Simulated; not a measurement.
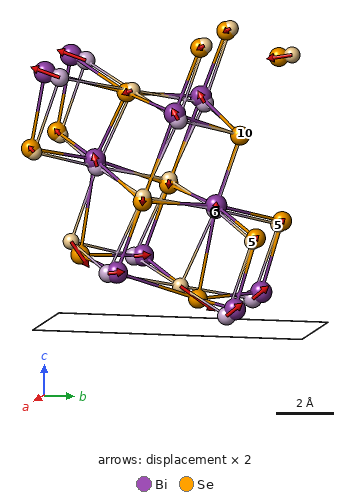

This is a relaxation of a slab of composition Bi2Se3 (cut from the R-3m phase). The starting structure is drawn faded, the final one solid; red arrows show the displacements, magnified 2 times.

The picture is a ball-and-stick view of the cell of the calculation, outlined in the plane, without the vacuum (origin shifted), seen slightly off an axis.

The slab is the (0 1 2) face of Bi2Se3.

Level of theory: DFT PBE+D3(BJ), scalar-relativistic, plane waves, PAW. (plane-wave cutoff 420 eV; k-point mesh 8 × 4 × 1; occupations gaussian; smearing width 0.05 eV; no spin polarisation; dipole correction; atoms relaxed in a fixed cell; force threshold 0.02 eV/Å; at most 60 steps)

> What did the optimiser do to the structure, and how much energy did it gain?

The largest move relative to the structure's centre is that of a Se atom, 0.77 Å at 56° to the normal (−c side). By element the largest moves are Se 0.77 Å, Bi 0.57 Å. The cell doesn't change. Among the contacts that change: Bi–Se 2.863 → 3.479 Å, Bi–Se 3.069 → 2.694 Å, Bi–Se 3.069 → 3.435 Å, Bi–Se 3.069 → 3.403 Å. Bond angles that change, for instance: Bi–Se–Bi 180.0° → 166.4°, Se–Bi–Se 84.9° → 97.2°, Bi–Se–Bi 84.9° → 97.2°. Over 9 geometry steps the energy falls by 1.306 eV per cell of the calculation. Largest force component: 1.5 eV/Å at the start, 0.018 eV/Å at the end.

Timing: a run of the PBE+D3(BJ) relaxation behind this (15 atoms in its input) took 7.3 min on 8 threads of Arm Neoverse V2, with a peak memory of 5.5 GiB. Command: `dft run input.yaml --threads 8 --pin off --max-ram 15360MiB --backend cpu --events-out ev --progress --plain --runs-dir out`. The host was shared, so the time is rough. The program was a development build.
